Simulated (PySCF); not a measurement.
C2H4O2Si

Input file:

```
{"job": {"kind": "uv", "xc": "B3LYP", "basis": "def2-SVPD", "nstates": 8, "ntriplets": 3}, "charge": 0, "multiplicity": 1}
O     -2.062269    -0.412555    -0.462324
Si    -0.697968    -0.391369     0.400471
C      0.587940     0.994548     0.364476
C      1.381906     0.107802    -0.235828
O      0.648764    -1.047313    -0.424056
H     -2.058140    -0.247296    -1.403207
H     -0.998809    -1.094349     1.623348
H      0.813932     1.985793     0.702570
H      2.398205     0.110733    -0.590630
```

Command:

```sh
OMP_NUM_THREADS=1 python probes_run.py task.json out
```

Geometry: GFN2-xTB.

The calculation used B3LYP/def2-SVPD, SCF density, gas phase (PySCF).

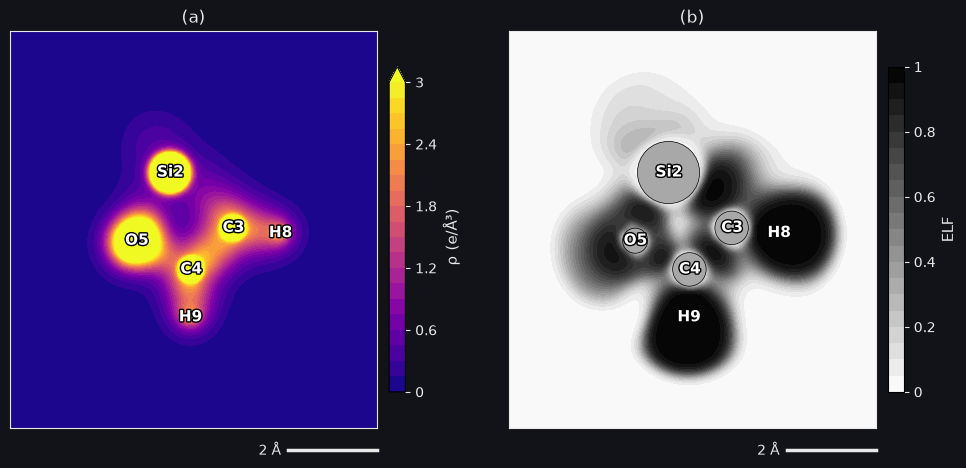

Figure 1. (a) electron density; (b) electron localisation function on the plane of atoms O5, C4 and H9. Grey discs cover the atomic cores in the ELF map.

### Read the bonding off the picture.

The plane passes through Si, C, O and H nuclei.
C–C (1.33 Å): ρ is about 2.3 e/Å³ halfway; the ELF peaks at about 0.90 between the atoms: a multiple bond.
C–O (1.38 Å): the density is about 2.2 e/Å³ at the midpoint, with its minimum of 1.9 e/Å³ about 0.5 Å from C; the ELF peaks at about 0.90 between the atoms, as expected for a polar covalent bond.
C–Si (1.89 Å): the density is about 0.89 e/Å³ at the midpoint; the ELF peaks at about 0.90 between the atoms, as expected for localised, covalent bonding.
Si–O (1.71 Å): the density is about 1 e/Å³ at the midpoint; the ELF peaks at about 0.90 between the atoms, as expected for a polar covalent bond.
C–H (1.07 Å): ρ at the midpoint is about 2 e/Å³; the ELF climbs to about 1 towards the hydrogen, as it does in any bond to H: a covalent bond by its length.
The ELF also peaks beside O5, away from the bonds: lone-pair regions.

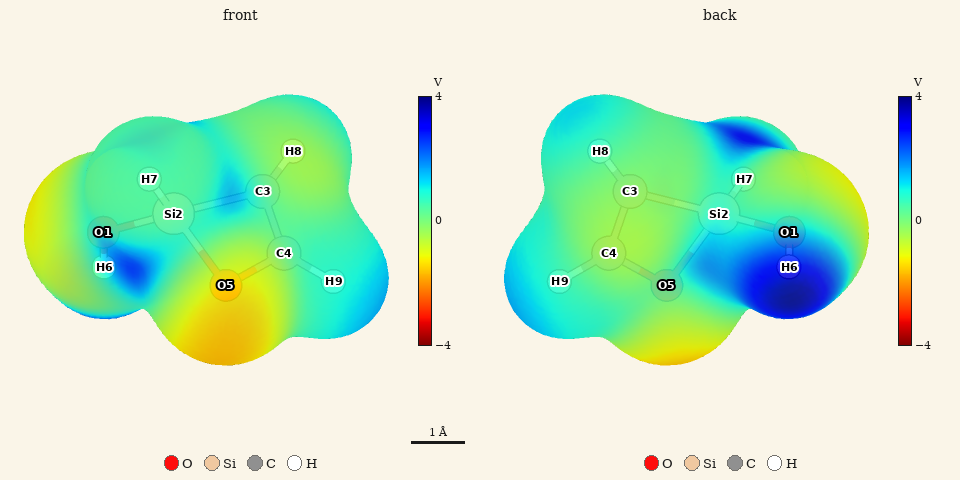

Figure 2. The electrostatic potential painted on the density surface at 0.004 e/bohr³, seen from the front and from behind; red is negative and blue positive.

### Describe the electrostatic potential map.

The most negative region (about −1.7 V) lies over O5, the most positive (about +3.6 V) over H6. O5 is a likely acceptor of a hydrogen bond.

### What dipole moment does the calculation give?

Its dipole moment is 1.31 D.

The TDDFT B3LYP/def2-SVPD run behind this (9 atoms in its input) needed 25 s of wall time on one thread of Arm Neoverse N1, with a peak memory of 0.53 GiB. The host was shared with other jobs.
